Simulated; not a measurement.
# Neighbours in RbClO₃, shell by shell

RbClO₃ in the tetragonal space group P4mm; a = 3.816 Å and c = 4.929 Å. Cell and atoms were relaxed with PBEsol.

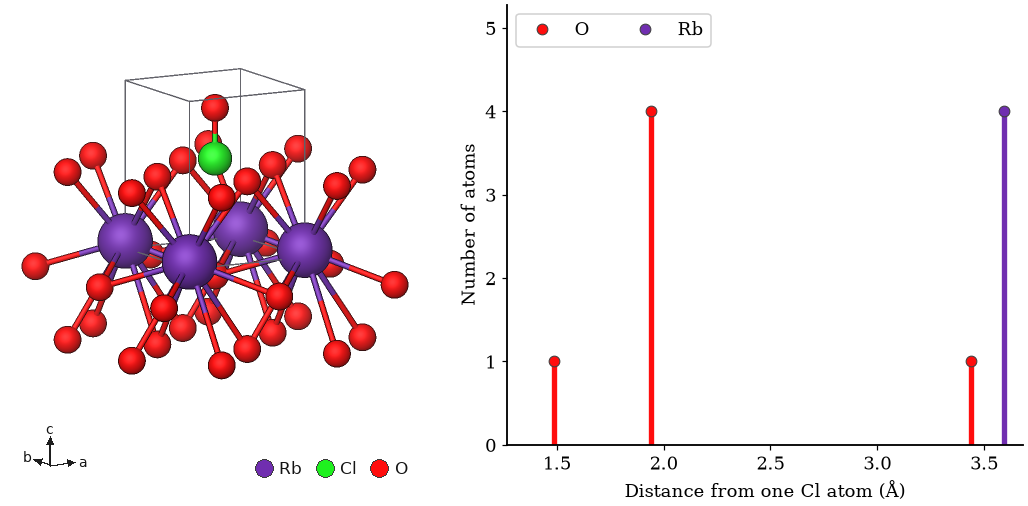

Counting outward from one Cl, the atoms come in shells: 1 O at 1.49 Å, 4 O at 1.94 Å, 1 O at 3.44 Å and 4 Rb at 3.59 Å. A pair distribution function has its peaks at these distances, each broadened by the atoms' motion.

| distance (Å) | element | atoms |
| --- | --- | --- |
| 1.489 | O | 1 |
| 1.942 | O | 4 |
| 3.440 | O | 1 |
| 3.591 | Rb | 4 |

This arrangement was built for the calculation; it isn't taken from a measured crystal.

Run time: 48 s on 4 threads of Arm Neoverse V2, shared host (cell relaxation, PBEsol, RbClO3, 5 atoms, k-mesh 8×8×6, cutoff 1142.9 eV).
